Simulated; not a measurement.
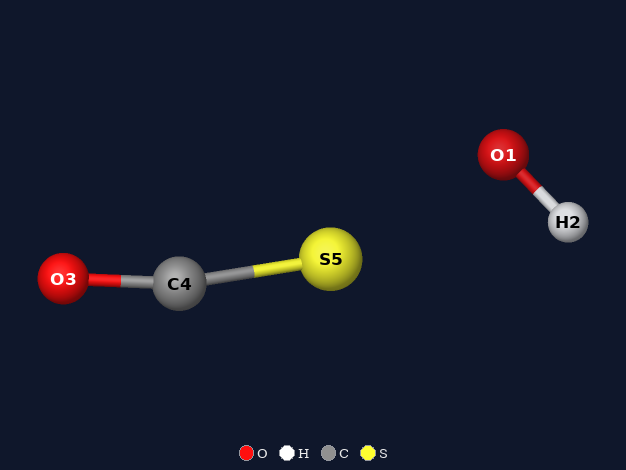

Atoms carry their numbers in the input. The species has charge −1 and is a spin singlet. The geometry was computed by an optimisation with PBE-D4/def2-SVPD. No frequency run is at hand to confirm it as a minimum.

Give the bond lengths.

| bond | length (Å) | order |
| --- | --- | --- |
| O1–H2 | 0.977 | single |
| O3–C4 | 1.199 | double |
| C4–S5 | 1.621 | double |

The calculation behind this (5 atoms in its input) took 13 s on 2 threads of Intel Xeon Platinum 8375C. The host was shared, so the time is rough. The program was a development build.
